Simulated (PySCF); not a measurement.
Run report: HBr, geometry relaxation

The run: geometry relaxation of HBr, SMILES Br. Method and program: HF/6-31G**, RHF (PySCF 2.14.0).

The geometry comes from this level: GFN2-xTB symmetrised. Figures and captions count atoms from 1; the log counts them from 0 in places.

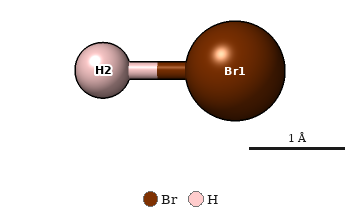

Figure 1. The input geometry (ball-and-stick view, seen on its broad side; atoms are numbered from 1 in the order of the input). Bond lengths as drawn: Br–H 1.40 Å.

Results in brief:

| quantity | value |
| --- | --- |
| outcome | converged |
| total energy | −2572.685169 hartree |
| basis functions | 37 |
| HOMO | −11.80 eV |
| LUMO | 4.08 eV |
| zero-point energy | 0.006449 hartree |
| dipole moment | 1.14 D |
| wavenumbers, lowest and highest | 2831 cm⁻¹ |
| hardware | 1 thread of Arm Neoverse V2, 24 GiB of memory available, shared host |
| wall time | 11 s |
| peak memory | 0.14 GiB |

Input file (input.py):
```python
import numpy
from pyscf import gto, scf, symm
from pyscf.hessian import thermo
from pyscf.geomopt.geometric_solver import kernel as optimise

molecule = gto.M(
    atom='Br 0.000000 0.000000 -0.700439; H 0.000000 0.000000 0.700439',
    basis='6-31g**',
    max_memory=1860,
    verbose=3,
)

mf = scf.RHF(molecule)
mf.conv_tol = 1e-10
converged, mol_eq = optimise(mf, maxsteps=60, convergence_set='GAU_TIGHT')
print('converged:', converged)
print(mol_eq.tostring())

mf.reset(mol_eq)
molecule = mol_eq
mf.kernel()
if not mf.converged:
    mf = mf.newton().run(mf.mo_coeff, mf.mo_occ)
e_final = mf.e_tot
print('E(%s) = %.9f' % ('HF', e_final))
hess = mf.Hessian().kernel()
modes = thermo.harmonic_analysis(molecule, hess)
print('frequencies (1/cm)', numpy.round(modes['freq_wavenumber'], 1))
symm.geom.TOLERANCE = 1e-3  # for the symmetry number
th = thermo.thermo(mf, modes['freq_au'], 298.15, 101325)
thermo.dump_thermo(molecule, th)
```

Launched with:
```bash
OMP_NUM_THREADS=1 python input.py
```

The program's output:
```
#|     Arguments passed to driver run_optimizer():      |#
convergence_set           GAU_TIGHT
customengine              <pyscf.geomopt.geometric_solver.PySCFEngine object>
maxiter                   60
----------------------------------------------------------
Custom engine selected.
Bonds will be generated from interatomic distances less than 1.20 times sum of covalent radii
6 internal coordinates being used (instead of 6 Cartesians)
Internal coordinate system (atoms numbered from 1):
Distance 1-2
Translation-X 1-2
Translation-Y 1-2
Translation-Z 1-2
Rotation-A 1-2
Rotation-B 1-2
Rotation-C 1-2
<class 'geometric.internal.Distance'> : 1
<class 'geometric.internal.TranslationX'> : 1
<class 'geometric.internal.TranslationY'> : 1
<class 'geometric.internal.TranslationZ'> : 1
<class 'geometric.internal.RotationA'> : 1
<class 'geometric.internal.RotationB'> : 1
<class 'geometric.internal.RotationC'> : 1
> ===== Optimization Info: ====
> Job type: Energy minimization
> Maximum number of optimization cycles: 60
> Initial / maximum trust radius (Angstrom): 0.100 / 0.300
> Convergence Criteria:
> Will converge when all 5 criteria are reached:
>  |Delta-E| < 1.00e-06
>  RMS-Grad  < 1.00e-05
>  Max-Grad  < 1.50e-05
>  RMS-Disp  < 4.00e-05
>  Max-Disp  < 6.00e-05
> === End Optimization Info ===

Geometry optimization cycle 1
Cartesian coordinates (Angstrom)
 Atom        New coordinates             dX        dY        dZ
  Br   0.000000   0.000000  -0.700439    0.000000  0.000000  0.000000
   H   0.000000   0.000000   0.700439    0.000000  0.000000  0.000000

WARN: Mole.unit (angstrom) is changed to Bohr

converged SCF energy = -2572.6851621976
--------------- RHF_Scanner gradients ---------------
         x                y                z
0 Br     0.0000000000    -0.0000000000     0.0019622562
1 H    -0.0000000000     0.0000000000    -0.0019622562
----------------------------------------------
cycle 1: E = -2572.6851622  dE = -2572.69  norm(grad) = 0.00277505
Step    0 : Gradient = 1.962e-03/1.962e-03 (rms/max) Energy = -2572.6851621976
Hessian Eigenvalues: 5.00000e-02 5.00000e-02 5.00000e-02 ... 5.00000e-02 5.00000e-02 2.20940e-01

Geometry optimization cycle 2
Cartesian coordinates (Angstrom)
 Atom        New coordinates             dX        dY        dZ
  Br  -0.000000   0.000000  -0.702789   -0.000000  0.000000 -0.002350
   H   0.000000  -0.000000   0.702789    0.000000 -0.000000  0.002350
converged SCF energy = -2572.68516760844
--------------- RHF_Scanner gradients ---------------
         x                y                z
0 Br     0.0000000000    -0.0000000000    -0.0007332630
1 H    -0.0000000000     0.0000000000     0.0007332630
----------------------------------------------
cycle 2: E = -2572.68516761  dE = -5.41083e-06  norm(grad) = 0.00103699
Step    1 : Displace = 2.350e-03/2.350e-03 (rms/max) Trust = 1.000e-01 (=) Grad = 7.333e-04/7.333e-04 (rms/max) E (change) = -2572.6851676084 (-5.411e-06) Quality = 0.621
Hessian Eigenvalues: 5.00000e-02 5.00000e-02 5.00000e-02 ... 5.00000e-02 5.00000e-02 3.03502e-01

Geometry optimization cycle 3
Cartesian coordinates (Angstrom)
 Atom        New coordinates             dX        dY        dZ
  Br  -0.000000   0.000000  -0.702150   -0.000000  0.000000  0.000639
   H   0.000000  -0.000000   0.702150    0.000000 -0.000000 -0.000639
converged SCF energy = -2572.68516850259
--------------- RHF_Scanner gradients ---------------
         x                y                z
0 Br     0.0000000000    -0.0000000000    -0.0000062132
1 H    -0.0000000000     0.0000000000     0.0000062132
----------------------------------------------
cycle 3: E = -2572.6851685  dE = -8.94157e-07  norm(grad) = 8.7868e-06
Step    2 : Displace = 6.392e-04/6.392e-04 (rms/max) Trust = 1.000e-01 (=) Grad = 6.213e-06/6.213e-06 (rms/max) E (change) = -2572.6851685026 (-8.942e-07) Quality = 1.009
Hessian Eigenvalues: 5.00000e-02 5.00000e-02 5.00000e-02 ... 5.00000e-02 5.00000e-02 3.00930e-01

Geometry optimization cycle 4
Cartesian coordinates (Angstrom)
 Atom        New coordinates             dX        dY        dZ
  Br  -0.000000   0.000000  -0.702144   -0.000000  0.000000  0.000005
   H   0.000000  -0.000000   0.702144    0.000000 -0.000000 -0.000005
converged SCF energy = -2572.68516850265
--------------- RHF_Scanner gradients ---------------
         x                y                z
0 Br     0.0000000000    -0.0000000000    -0.0000000423
1 H    -0.0000000000     0.0000000000     0.0000000423
----------------------------------------------
cycle 4: E = -2572.6851685  dE = -6.04814e-11  norm(grad) = 5.98321e-08
```

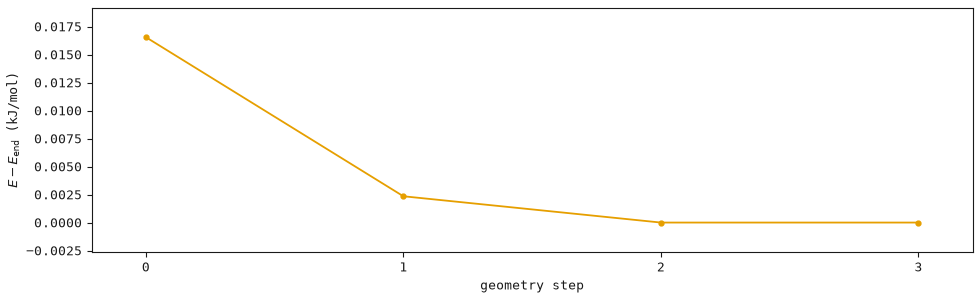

Figure 2. Progress of the relaxation, step by step (steps are counted from 0). The energy falls by 0.02 kJ/mol in 3 geometry steps. The largest force component goes from 0.1 to under 0.0001 eV/Å. No atom moves by more than 0.005 Å after the best rigid fit.

```
Step    3 : Displace = 5.463e-06/5.463e-06 (rms/max) Trust = 1.414e-01 (+) Grad = 4.231e-08/4.231e-08 (rms/max) E (change) = -2572.6851685027 (-6.048e-11) Quality = 0.943
Hessian Eigenvalues: 5.00000e-02 5.00000e-02 5.00000e-02 ... 5.00000e-02 5.00000e-02 3.00930e-01
Converged! =D

converged: True
Br         -0.00000000        0.00000000       -0.70214420
H           0.00000000       -0.00000000        0.70214420
converged SCF energy = -2572.68516850266
E(HF) = -2572.685168503
frequencies (1/cm) [2830.8]
temperature 298.1500 [K]
pressure 101325.00 [Pa]
Rotational constants [GHz] inf 257.44737 257.44737
Symmetry number 1
Zero-point energy (ZPE) 0.00645 [Eh]   16931.825 [J/mol]
                           tot       elec      trans        rot        vib
Entropy [J/mol/K]       198.322      0.000    163.538     34.783      0.000
Cv [J/mol/K]             20.788      0.000     12.472      8.314      0.002
Cp [J/mol/K]             29.102      0.000     20.786      8.314      0.002
Internal energy [J/mol]                      3718.434   2478.956  16931.865
Internal energy [Eh]   -2572.67636  -2572.68517
Enthalpy [J/mol]                             6197.391   2478.956  16931.865
Enthalpy [Eh]          -2572.67541
Gibbs free energy [J/mol]                  -42561.605  -7891.740  16931.822
Gibbs free energy [Eh] -2572.69794
```

Trajectory as extended XYZ (Å, eV, eV/Å), 4 frames, from step=0 to step=3:
```
2
Properties=species:S:1:pos:R:3:forces:R:3 step=0 energy=-70006.32964
Br    0.0000    0.0000   -0.7004    0.0000   0.0000  -0.1009
H     0.0000    0.0000    0.7004    0.0000   0.0000   0.1009
2
Properties=species:S:1:pos:R:3:forces:R:3 step=1 energy=-70006.32979
Br    0.0000    0.0000   -0.7028    0.0000   0.0000   0.0377
H     0.0000    0.0000    0.7028    0.0000   0.0000  -0.0377
2
Properties=species:S:1:pos:R:3:forces:R:3 step=2 energy=-70006.32981
Br    0.0000    0.0000   -0.7022    0.0000   0.0000   0.0003
H     0.0000    0.0000    0.7022    0.0000   0.0000  -0.0003
2
Properties=species:S:1:pos:R:3:forces:R:3 step=3 energy=-70006.32981
Br    0.0000    0.0000   -0.7021    0.0000   0.0000   0.0000
H     0.0000    0.0000    0.7021    0.0000   0.0000   0.0000
```

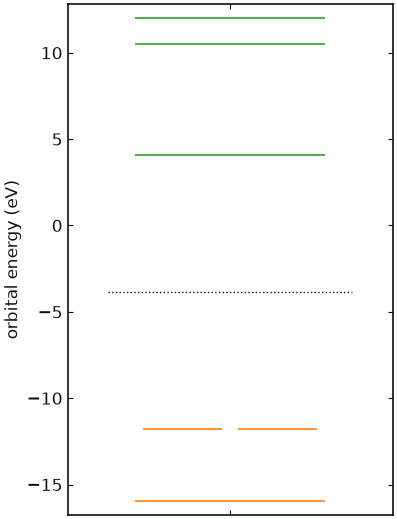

Figure 3. Orbital energies near the frontier; the dotted line parts filled from empty levels, and levels within 0.02 eV of each other stand side by side. Highest filled −11.80 eV, lowest empty 4.08 eV, 15.88 eV apart.
